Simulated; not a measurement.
# Bi3B: which structure is lowest, part 3 of 3

Which of 2 starting structures gives the lowest energy for Bi3B? Each is relaxed alike.

DFT PBE, scalar-relativistic, plane waves, PAW. The steps go on from the part before.

## (7) The relaxation (candidate B)

Contents of input.yaml:

```yaml
crystal:
  lattice:
    - [4.9967504447, 0.0, 0.0]
    - [0.0, 4.9967504447, 0.0]
    - [0.0, 0.0, 4.9967504447]
  atoms:
    - { symbol: B, position: [0.0, 0.0, 0.0] }
    - { symbol: Bi, position: [0.5, 0.0, 0.0] }
    - { symbol: Bi, position: [0.0, 0.5, 0.0] }
    - { symbol: Bi, position: [0.0, 0.0, 0.5] }
basis:
  ecutwfc: 420
kpoints:
  mp_grid: { grid: [10, 10, 10] }
hamiltonian:
  xc: pbe
scf:
  occupations: { method: gaussian, width: 0.1 }
output:
  forces: true
  stress: true
  eigenvalues: true
  write_density: true
  write_potential: true
  elf: true
  volumetric_format: npy
relax:
  adjacent_minimum: "off"
  f_tol: 0.01
  max_steps: 80
  cell: { stress_tol: 0.05 }
```

Command:

```console
$ dft run input.yaml --threads 1 --pin off --max-ram 2560MiB --backend cpu --events-out ev --progress --plain --runs-dir out
```

The program printed:

```text
Warning: RAYON_NUM_THREADS=1 ignored (pool sized by the plan → 1); use --threads N
[... 9 set-up lines as earlier in the session ...]
Crystal: 4 atoms, lattice volume = 124.756 Å³
Basis set: ecut = 420 eV, 2469 PW (Γ), exchange–correlation on 72×72×72 points (8 copies of the dense FFT grid, shifted against one another)
Bands: 29, of which v1, the nominal top of the filled ones, is band 24 counted from 1 (23 counted from 0)
[... 1 set-up line as earlier in the session ...]
Space group: Pm-3m (ITA 221), of the structure as read, at distance tolerance 5.0e-5 Å
k-points: 56 of 1000
[... 8 set-up lines as earlier in the session ...]
SCF iter   1: F=—  HF=-37341.734598 eV  |F-HF|=—  |Δ(HF+E_count)|=         —  Δρ=2.93e-3  dr2=2.04e-2  ethr=1.77e-3  ⟨swp⟩=6.8  Hψ=7397  notcnv=0
preconditioner: auto → LDOS  [metal: Δε(μ)=0.106 eV  Ē_g=18.437 eV  σ=0.100 eV  W_gap=0.44  n_scr=26 (ndim 8)  ℏωp=23.0 eV  f_vac=0.078  D(μ)=2.10/eV (n_scr^D=6)  β→1.0]
SCF iter   2: F=—  HF=-37341.731521 eV  |F-HF|=—  |Δ(HF+E_count)|=   3.08e-3  Δρ=3.58e-4  dr2=1.15e-4  ethr=4.25e-5  ⟨swp⟩=2.0  Hψ=2569  notcnv=0  defer=9
SCF iter   3: F=—  HF=-37341.731786 eV  |F-HF|=—  |Δ(HF+E_count)|=   2.65e-4  Δρ=1.21e-4  dr2=2.12e-5  ethr=2.39e-7  ⟨swp⟩=2.4  Hψ=2999  notcnv=0  defer=9
SCF iter   4: F=—  HF=-37341.731748 eV  |F-HF|=—  |Δ(HF+E_count)|=   3.87e-5  Δρ=5.51e-5  dr2=3.53e-6  ethr=4.41e-8  ⟨swp⟩=2.0  Hψ=2955  notcnv=0  defer=9
SCF iter   5: F=—  HF=-37341.731749 eV  |F-HF|=—  |Δ(HF+E_count)|=   9.74e-7  Δρ=9.53e-6  dr2=1.83e-7  ethr=7.36e-9  ⟨swp⟩=2.0  Hψ=2944  notcnv=0  defer=9
SCF iter   6: F=-37341.731749 eV  HF=-37341.731749 eV  |F-HF|=1.86e-9  |Δ(HF+E_count)|=   1.65e-7  Δρ=1.55e-6  dr2=5.04e-9  ethr=2.08e-10  ⟨swp⟩=13.0  Hψ=12418  notcnv=0
SCF 1 converged in 6 iterations: F = -37341.731749 eV  dr2 = 5.04e-9
relax step   1: F+E_penalty+E_count = -37341.73174892 eV  Δ(F+E_penalty+E_count) = +0.000e0 eV  max|allowed force component| = 5.256e-29 eV/Å  Δτ_max = 0.0000 Å  P = +3.121 GPa  Ω = 124.756 Å³  (6 SCF iters, dr2 threshold 1.00e-7 eV, accepted)
Crystal: 4 atoms, lattice volume = 143.107 Å³
Basis set: ecut = 420 eV, 2801 PW (Γ), exchange–correlation on 72×72×72 points (8 copies of the dense FFT grid, shifted against one another)
[... 2 set-up lines as earlier in the session ...]
iter 1 solved again at ethr=6.74e-4 eV; its pass at ethr=3.10e-3 eV (dr2=3.23e-1 eV) is discarded
SCF iter   1: F=—  HF=-37341.792579 eV  |F-HF|=—  |Δ(HF+E_count)|=         —  Δρ=8.58e-3  dr2=3.25e-1  ethr=6.74e-4  ⟨swp⟩=1.0  Hψ=10702  notcnv=0
preconditioner: auto → LDOS  [metal: Δε(μ)=0.029 eV  Ē_g=7.123 eV  σ=0.100 eV  W_gap=0.16  n_scr=26 (ndim 8)  ℏωp=13.2 eV  f_vac=0.102  D(μ)=2.63/eV (n_scr^D=18)  β→1.0]
SCF iter   2: F=—  HF=-37341.719566 eV  |F-HF|=—  |Δ(HF+E_count)|=   7.30e-2  Δρ=1.13e-3  dr2=1.88e-3  ethr=6.74e-4  ⟨swp⟩=2.2  Hψ=2318  notcnv=0  defer=1
SCF iter   3: F=—  HF=-37341.720467 eV  |F-HF|=—  |Δ(HF+E_count)|=   9.01e-4  Δρ=1.93e-4  dr2=8.74e-5  ethr=3.92e-6  ⟨swp⟩=2.0  Hψ=2596  notcnv=0  defer=11
SCF iter   4: F=—  HF=-37341.720382 eV  |F-HF|=—  |Δ(HF+E_count)|=   8.52e-5  Δρ=2.81e-5  dr2=1.31e-6  ethr=1.82e-7  ⟨swp⟩=2.0  Hψ=2009  notcnv=0  defer=11
SCF iter   5: F=-37341.720383 eV  HF=-37341.720383 eV  |F-HF|=8.52e-9  |Δ(HF+E_count)|=   5.11e-7  Δρ=5.10e-6  dr2=2.89e-8  ethr=8.33e-10  ⟨swp⟩=12.9  Hψ=14785  notcnv=0
SCF 2 converged in 5 iterations: F = -37341.720383 eV  dr2 = 2.89e-8
  Residual-converged pass: ⟨swp⟩=1.0  Hψ=1848  notcnv=0  max |occ|·‖R‖ = 7.0e-9 eV (tolerance 1.0e-8 eV)  dr2=2.89e-8  dr2_onsite=2.14e-9  max |Δocc| = 7.4e-10
relax step   2: F+E_penalty+E_count = -37341.72038269 eV  Δ(F+E_penalty+E_count) = +1.137e-2 eV  max|allowed force component| = 4.076e-29 eV/Å  Δτ_max = 0.0000 Å  P = -2.582 GPa  Ω = 143.107 Å³  energy of the carried Pulay correction = -4.452e-3 eV  (5 SCF iters, dr2 threshold 4.00e-7 eV, rejected (line search))
Crystal: 4 atoms, lattice volume = 133.493 Å³
Basis set: ecut = 420 eV, 2553 PW (Γ), exchange–correlation on 72×72×72 points (8 copies of the dense FFT grid, shifted against one another)
iter 1 solved again at ethr=1.25e-4 eV; its pass at ethr=3.10e-3 eV (dr2=6.00e-2 eV) is discarded
SCF iter   1: F=—  HF=-37341.821229 eV  |F-HF|=—  |Δ(HF+E_count)|=         —  Δρ=3.94e-3  dr2=6.19e-2  ethr=1.25e-4  ⟨swp⟩=1.1  Hψ=8758  notcnv=0
preconditioner: auto → LDOS  [metal: Δε(μ)=0.022 eV  Ē_g=18.195 eV  σ=0.100 eV  W_gap=0.13  n_scr=26 (ndim 8)  ℏωp=22.3 eV  f_vac=0.086  D(μ)=2.22/eV (n_scr^D=6)  β→1.0]
SCF iter   2: F=—  HF=-37341.807520 eV  |F-HF|=—  |Δ(HF+E_count)|=   1.37e-2  Δρ=7.55e-4  dr2=1.02e-3  ethr=1.25e-4  ⟨swp⟩=2.0  Hψ=2043  notcnv=0
SCF iter   3: F=—  HF=-37341.807515 eV  |F-HF|=—  |Δ(HF+E_count)|=   4.09e-6  Δρ=1.79e-4  dr2=4.80e-5  ethr=2.12e-6  ⟨swp⟩=2.2  Hψ=2380  notcnv=0
SCF iter   4: F=—  HF=-37341.807428 eV  |F-HF|=—  |Δ(HF+E_count)|=   8.77e-5  Δρ=5.77e-5  dr2=3.79e-6  ethr=9.99e-8  ⟨swp⟩=2.0  Hψ=2963  notcnv=0
SCF iter   5: F=—  HF=-37341.807412 eV  |F-HF|=—  |Δ(HF+E_count)|=   1.54e-5  Δρ=8.90e-6  dr2=7.53e-8  ethr=7.90e-9  ⟨swp⟩=2.0  Hψ=2960  notcnv=0
SCF iter   6: F=—  HF=-37341.807412 eV  |F-HF|=—  |Δ(HF+E_count)|=   6.06e-8  Δρ=1.09e-6  dr2=1.22e-9  ethr=1.57e-10  ⟨swp⟩=2.3  Hψ=2426  notcnv=0
SCF iter   7: F=-37341.807412 eV  HF=-37341.807412 eV  |F-HF|=7.28e-12  |Δ(HF+E_count)|=   1.10e-9  Δρ=1.19e-7  dr2=1.31e-11  ethr=1.00e-12  ⟨swp⟩=9.2  Hψ=10205  notcnv=0
SCF 3 converged in 7 iterations: F = -37341.807412 eV  dr2 = 1.31e-11
relax step   3: F+E_penalty+E_count = -37341.80741243 eV  Δ(F+E_penalty+E_count) = -7.566e-2 eV  max|allowed force component| = 5.006e-29 eV/Å  Δτ_max = 0.0000 Å  P = -0.089 GPa  Ω = 133.493 Å³  energy of the carried Pulay correction = -2.198e-3 eV  (7 SCF iters, accepted)
Crystal: 4 atoms, lattice volume = 133.234 Å³
iter 1 solved again at ethr=9.68e-8 eV; its pass at ethr=3.10e-3 eV (dr2=4.65e-5 eV) is discarded
SCF iter   1: F=—  HF=-37341.807659 eV  |F-HF|=—  |Δ(HF+E_count)|=         —  Δρ=1.18e-4  dr2=5.56e-5  ethr=9.68e-8  ⟨swp⟩=2.6  Hψ=8497  notcnv=0
preconditioner: auto → LDOS  [metal: Δε(μ)=0.045 eV  Ē_g=18.246 eV  σ=0.100 eV  W_gap=0.24  n_scr=26 (ndim 8)  ℏωp=22.3 eV  f_vac=0.088  D(μ)=2.15/eV (n_scr^D=6)  β→1.0]
SCF iter   2: F=—  HF=-37341.807565 eV  |F-HF|=—  |Δ(HF+E_count)|=   9.34e-5  Δρ=1.74e-5  dr2=3.51e-7  ethr=9.68e-8  ⟨swp⟩=2.0  Hψ=1953  notcnv=0
SCF iter   3: F=—  HF=-37341.807554 eV  |F-HF|=—  |Δ(HF+E_count)|=   1.10e-5  Δρ=3.31e-6  dr2=2.41e-8  ethr=4.14e-11  ⟨swp⟩=11.8  Hψ=13260  notcnv=0
SCF iter   4: F=-37341.807554 eV  HF=-37341.807554 eV  |F-HF|=7.28e-11  |Δ(HF+E_count)|=   2.22e-9  Δρ=6.35e-7  dr2=3.86e-10  ethr=4.14e-11  ⟨swp⟩=8.0  Hψ=10313  notcnv=0
SCF 4 converged in 4 iterations: F = -37341.807554 eV  dr2 = 3.86e-10
relax step   4: F+E_penalty+E_count = -37341.80755437 eV  Δ(F+E_penalty+E_count) = -1.419e-4 eV  max|allowed force component| = 1.602e-29 eV/Å  Δτ_max = 0.0000 Å  P = -0.008 GPa  Ω = 133.234 Å³  energy of the carried Pulay correction = -2.135e-3 eV  (4 SCF iters, dr2 threshold 1.99e-8 eV, accepted)
[... 1 set-up line as earlier in the session ...]
iter 1 solved again at ethr=5.79e-8 eV; its pass at ethr=3.10e-3 eV (dr2=2.78e-5 eV) is discarded
SCF iter   1: F=—  HF=-37341.804283 eV  |F-HF|=—  |Δ(HF+E_count)|=         —  Δρ=3.18e-4  dr2=8.17e-6  ethr=5.79e-8  ⟨swp⟩=4.1  Hψ=12657  notcnv=0
preconditioner: auto → LDOS  [metal: Δε(μ)=0.047 eV  Ē_g=18.247 eV  σ=0.100 eV  W_gap=0.25  n_scr=26 (ndim 8)  ℏωp=22.3 eV  f_vac=0.088  D(μ)=2.14/eV (n_scr^D=6)  β→1.0]
SCF iter   2: F=—  HF=-37341.809708 eV  |F-HF|=—  |Δ(HF+E_count)|=   5.42e-3  Δρ=2.33e-5  dr2=2.61e-6  ethr=1.70e-8  ⟨swp⟩=3.3  Hψ=2806  notcnv=0
SCF iter   3: F=—  HF=-37341.809695 eV  |F-HF|=—  |Δ(HF+E_count)|=   1.30e-5  Δρ=1.36e-5  dr2=4.55e-7  ethr=5.43e-9  ⟨swp⟩=2.1  Hψ=1955  notcnv=0
SCF iter   4: F=—  HF=-37341.809701 eV  |F-HF|=—  |Δ(HF+E_count)|=   6.49e-6  Δρ=5.45e-6  dr2=2.85e-8  ethr=9.48e-10  ⟨swp⟩=3.0  Hψ=3239  notcnv=0
SCF iter   5: F=—  HF=-37341.809701 eV  |F-HF|=—  |Δ(HF+E_count)|=   1.29e-8  Δρ=7.12e-7  dr2=9.33e-10  ethr=5.93e-11  ⟨swp⟩=2.0  Hψ=2959  notcnv=0
SCF iter   6: F=—  HF=-37341.809701 eV  |F-HF|=—  |Δ(HF+E_count)|=  8.29e-10  Δρ=1.56e-7  dr2=4.90e-11  ethr=1.94e-12  ⟨swp⟩=3.0  Hψ=3139  notcnv=0
SCF iter   7: F=-37341.809701 eV  HF=-37341.809701 eV  |F-HF|=2.18e-11  |Δ(HF+E_count)|=  6.55e-11  Δρ=1.25e-8  dr2=3.44e-13  ethr=1.00e-12  ⟨swp⟩=7.1  Hψ=8320  notcnv=0
SCF 5 converged in 7 iterations: F = -37341.809701 eV  dr2 = 3.44e-13
relax step   5: F+E_penalty+E_count = -37341.80970109 eV  Δ(F+E_penalty+E_count) = -2.147e-3 eV  max|allowed force component| = 1.580e-29 eV/Å  Δτ_max = 0.0000 Å  P = -0.008 GPa  Ω = 133.234 Å³  stress off target by 7.70e-3 GPa  SCF on the basis re-selected at this cell (its energy is not comparable with the rows above)  (7 SCF iters)
basis re-selected at this cell: Δ(F+E_penalty+E_count) = -2.147e-3 eV, ΔP = +0.001 GPa vs the last step (what re-selecting the basis moved, of the pressure what is left beyond the Pulay correction that the steps carried, after the strain that the cell walked since its last selection, with what the two solves' SCF thresholds leave and, on support functions, any second-order correction that the steps lacked; it is no measure of the basis error at this ecutwfc). This SCF's stress stands 7.70e-3 GPa from its target on what of the cell is left free (relax.cell.stress_tol is 5.00e-2 GPa) and its largest allowed force component is 1.58e-29 eV/Å (relax.f_tol is 1.00e-2 eV/Å): within both
SCF converged after 7 iterations
Free energy (F): -37341.809701 eV
Harris-Foulkes:  -37341.809701 eV  (|F-HF|=2.18e-11)
Internal energy: -37341.798977 eV  (E = F + TS)
E sigma→0 (E₀):  -37341.804339 eV
Entropy (-TS):   -0.010724 eV (-2.681 meV/atom)
Fermi energy:    7.814572 eV
--- Per-component energies (eV) ---
  E_band       = -415.393493
  E_kinetic    = 945.681044
  E_local      = -5372.973542  (includes V_loc(G=0)·N_el)
  E_nonlocal   = 1694.513179
  E_hartree    = 1822.217612
  E_xc         = -482.453885
  E_vxc        = -466.092842  (∫ρ·V_xc dr)
  E_paw        = -32067.937893  (= ΣΔE_a)
  E_vpaw       = -860.955282  (= ΣTr[D̂ρ^β])
  E_aug_tail   = -0.001309  (compensation charges beyond the density's cutoff)
  E_ewald      = -3880.844184
  E_smearing   = -0.010724  (= −TS)
  E_closure    = 0.000000  (closes the sum)
  Σ components = -37341.809701   (vs F -37341.809701, Δ=0.00e0)
--- Forces (eV/Å), atoms counted from 1 ---
  atom   1  B      0.00000000     0.00000000     0.00000000
  atom   2  Bi    -0.00000000     0.00000000     0.00000000
  atom   3  Bi    -0.00000000     0.00000000    -0.00000000
  atom   4  Bi     0.00000000     0.00000000     0.00000000
  max |Σ_I F_I| component: 2.10e-29 eV/Å
--- Stress (GPa, compression-positive) ---
       -0.007703       0.000000       0.000000
        0.000000      -0.007703       0.000000
        0.000000       0.000000      -0.007703
  P = ⅓ Tr σ = -0.0077 GPa (-0.077 kbar)
--- Band table (eV; the first three rows and the last of 56) ---
  k-point 0: bands = ["-15.2913", "-15.2408", "-15.2408", "-15.2408", "-15.1855", "-15.1855", "-15.1490", "-15.1490", "-15.1490", "-15.1447", "-15.1447", "-15.0988", "-15.0715", "-15.0715", "-15.0715", "-5.3781", "-1.8848", "-1.8848", "2.9204", "2.9204", "2.9204", "4.3579", "8.5558", "8.5558", "8.5558", "8.6661", "8.6661", "8.6661", "11.4706"]
  k-point 1: bands = ["-15.2881", "-15.2404", "-15.2369", "-15.2369", "-15.1854", "-15.1836", "-15.1494", "-15.1491", "-15.1491", "-15.1477", "-15.1447", "-15.1006", "-15.0757", "-15.0757", "-15.0715", "-5.3354", "-2.0225", "-1.8799", "2.8893", "2.9581", "2.9581", "4.6402", "8.4117", "8.4117", "8.4153", "8.4665", "8.6440", "8.6440", "11.7370"]
  k-point 2: bands = ["-15.2788", "-15.2392", "-15.2258", "-15.2258", "-15.1849", "-15.1781", "-15.1563", "-15.1506", "-15.1492", "-15.1492", "-15.1446", "-15.1057", "-15.0879", "-15.0879", "-15.0715", "-5.2109", "-2.3743", "-1.8670", "2.8614", "3.0627", "3.0627", "5.3281", "7.9952", "7.9952", "8.0969", "8.0991", "8.6718", "8.6718", "12.2524"]
  k-point 55: bands = ["-15.2284", "-15.2284", "-15.2284", "-15.1990", "-15.1990", "-15.1990", "-15.1880", "-15.1398", "-15.1398", "-15.1398", "-15.1378", "-15.1378", "-15.0898", "-15.0898", "-15.0898", "-3.1045", "-3.1045", "-3.1045", "-1.1481", "4.4941", "4.4941", "4.4941", "9.5276", "9.5276", "9.5276", "10.1044", "10.1044", "10.2980", "11.3035"]
--- Relaxed structure (4 steps of the walk, 3 accepted, 1 SCFs on fresh bases) ---
  F+E_penalty+E_count = -37341.80970109 eV   max|allowed force component| = 1.580e-29 eV/Å   (the final SCF, on the basis selected at the relaxed cell)
  cell:  # Å, volume = 133.2335 Å³
    - [5.107454814707646, 1.5407439555097887e-33, 5.135813185032629e-34]
    - [1.5407439555097887e-33, 5.107454814707646, 1.2839532962581572e-34]
    - [-2.5679065925163143e-34, 1.2839532962581572e-34, 5.107454814707646]
  atoms:
    - { symbol: B, position: [3.417886328918728e-46, 5.623445455699617e-47, -2.9212703665972036e-47] }
    - { symbol: Bi, position: [0.5, 5.332700149575949e-47, 1.7522645439364435e-47] }
    - { symbol: Bi, position: [-2.3077719612820054e-46, 0.5, 5.2581300141643765e-47] }
    - { symbol: Bi, position: [-3.2425981462838518e-46, 1.1173760147011433e-46, 0.5] }
```

Run time: 57 s. Hardware: 1 thread of Arm Neoverse V2, shared host; peak memory 0.48 GiB.

Step by step:

| step | energy from step 1 (eV/cell) | largest force component (eV/Å) | pressure (GPa) | volume (Å³) |
| --- | --- | --- | --- | --- |
| 1 | 0.0000 | 0.0000 | 3.12 | 124.76 |
| 2 | 0.0114 | 0.0000 | -2.58 | 143.11 |
| 3 | -0.0757 | 0.0000 | -0.09 | 133.49 |
| 4 | -0.0758 | 0.0000 | -0.01 | 133.23 |
| 5 | -0.0780 | 0.0000 | -0.01 | 133.23 |

Step 1 is the start. Step 5 repeats the geometry before it on a plane-wave basis chosen anew for that cell, so its energy need not be comparable with the rows above. Step 2 was tried and not accepted.

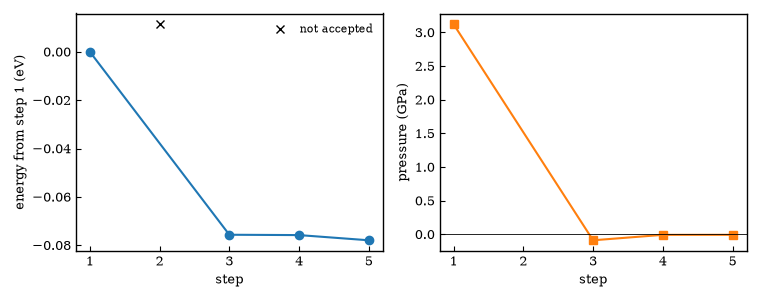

Energy and pressure along the relaxation.

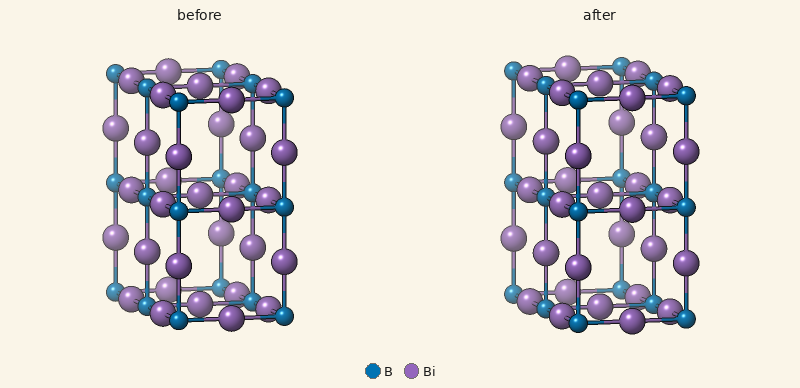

The structure before (left) and after (right) the relaxation, drawn at the same scale.

|  | before | after | change |
| --- | --- | --- | --- |
| a (Å) | 4.997 | 5.107 | +2.2 % |
| b (Å) | 4.997 | 5.107 | +2.2 % |
| c (Å) | 4.997 | 5.107 | +2.2 % |
| volume (Å³/atom) | 31.19 | 33.31 | +6.8 % |
| shortest distance (Å) | 2.498 | 2.554 | +2.2 % |
| space group (0.01 Å) | Pm-3m | Pm-3m | same |

Forces and stress were held to the start's 48 operations: a distortion of lower symmetry was not tested.

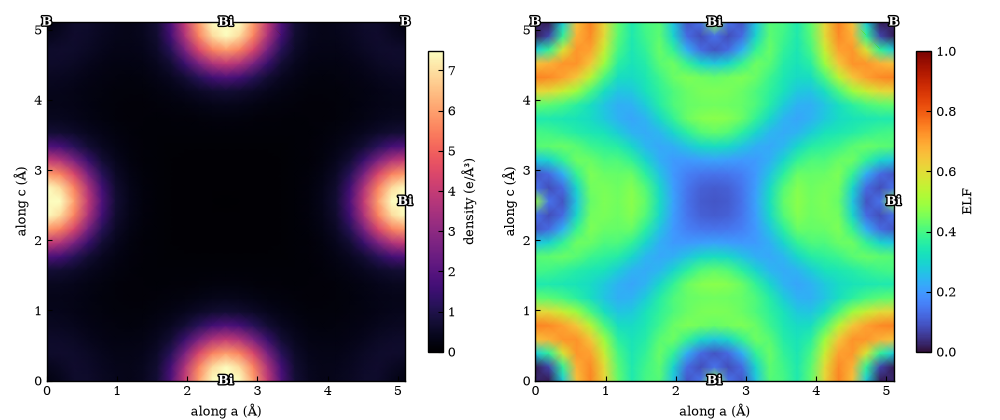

Density (left) and ELF (right) in a lattice plane of the grid's cell (edges 5.11 and 5.11 Å, at 0.000 of the third edge), which holds B and Bi. Only atoms in the plane are labelled. Both are smooth fields of the valence electrons: close to the nuclei they are not physical.

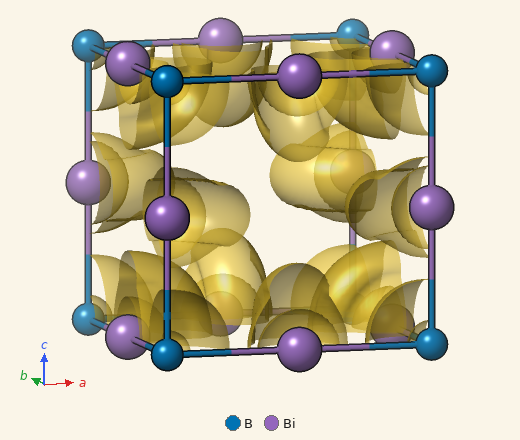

Surface of ELF = 0.41, drawn in one cell.

Outside the cores ELF peaks at 0.74 in the shell around B, 0.8 Å from B; 0.47 beside Bi, off the lines to its neighbours, 1.4 Å from Bi.

## (8) Second relaxation (candidate B)

input.yaml, as its differences from that of step 7:

```diff
@@ -2,5 +2,5 @@
   lattice:
-    - [4.9967504447, 0.0, 0.0]
-    - [0.0, 4.9967504447, 0.0]
-    - [0.0, 0.0, 4.9967504447]
+    - [5.1074548147, 0.0, 0.0]
+    - [0.0, 5.1074548147, 0.0]
+    - [0.0, 0.0, 5.1074548147]
   atoms:
@@ -22,6 +22,2 @@
   eigenvalues: true
-  write_density: true
-  write_potential: true
-  elf: true
-  volumetric_format: npy
 relax:
```

Command:

```console
$ dft run input.yaml --threads 1 --pin off --max-ram 2560MiB --backend cpu --events-out ev --progress --plain --runs-dir out
```

The program printed, cut to the lines that bear on the results:

```text
Warning: RAYON_NUM_THREADS=1 ignored (pool sized by the plan → 1); use --threads N
[...]
[... 4 set-up lines as earlier in the session ...]
[...]
Crystal: 4 atoms, lattice volume = 133.234 Å³
[...]
  F+E_penalty+E_count = -37341.80970109 eV   max|allowed force component| = 1.935e-28 eV/Å   (the final SCF, on the basis selected at the relaxed cell)
  cell:  # Å, volume = 133.2335 Å³
    - [5.1074548147, 0.0, 0.0]
    - [0.0, 5.1074548147, 0.0]
    - [0.0, 0.0, 5.1074548147]
  atoms:
    - { symbol: B, position: [0.0, 0.0, 0.0] }
    - { symbol: Bi, position: [0.49999999999999994, 0.0, 0.0] }
    - { symbol: Bi, position: [0.0, 0.49999999999999994, 0.0] }
    - { symbol: Bi, position: [0.0, 0.0, 0.49999999999999994] }
```

Run time: 21 s. Hardware: 1 thread of Arm Neoverse V2, shared host; peak memory 0.47 GiB.

Step by step:

| step | E - E(step 1) (eV/cell) | largest force component (eV/Å) | pressure (GPa) | volume (Å³) |
| --- | --- | --- | --- | --- |
| 1 | 0.0000 | 0.0000 | -0.01 | 133.23 |
| 2 | 0.0000 | 0.0000 | -0.01 | 133.23 |

Step 1 is the start. Step 2 repeats the geometry before it on a plane-wave basis chosen anew for that cell, so its energy need not be comparable with the rows above.

|  | before | after | change |
| --- | --- | --- | --- |
| a (Å) | 5.107 | 5.107 | 0.0 % |
| b (Å) | 5.107 | 5.107 | 0.0 % |
| c (Å) | 5.107 | 5.107 | 0.0 % |
| volume (Å³/atom) | 33.31 | 33.31 | 0.0 % |
| shortest distance (Å) | 2.554 | 2.554 | 0.0 % |
| space group (0.01 Å) | Pm-3m | Pm-3m | same |

Forces and stress were held to the start's 48 operations: a distortion of lower symmetry was not tested.

## (9) Ranking

This closing draws on all 3 parts.

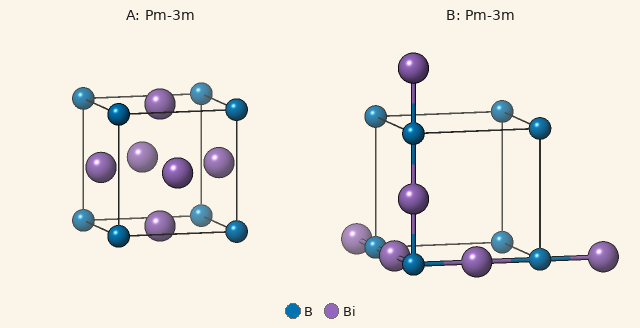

The relaxed structures, one cell each, at one scale.

Formation energies count from the elements, computed with the same settings in runs not shown here.

```
candidate                               start  space group at the end  atoms  volume (Å³/atom)  energy above the lowest (meV/atom)  gap on the mesh (eV)  formation energy (eV/atom)
        B          ReO3 type (Pm-3m, No. 221)                   Pm-3m      4             33.31                                 0.0                  0.00                      +0.940
        A  Cu3Au (L1_2) type (Pm-3m, No. 221)                   Pm-3m      4             26.96                               120.0                  0.00                      +1.060
```

What this shows: B (Pm-3m) is lowest, 120 meV/atom under A. Other structures, not tried here, may lie lower. The lowest formation energy here, +0.94 eV/atom, is positive, so the elements lie lower than the structures tried; another structure of the compound can lie lower. The runs treat Bi without spin-orbit coupling.
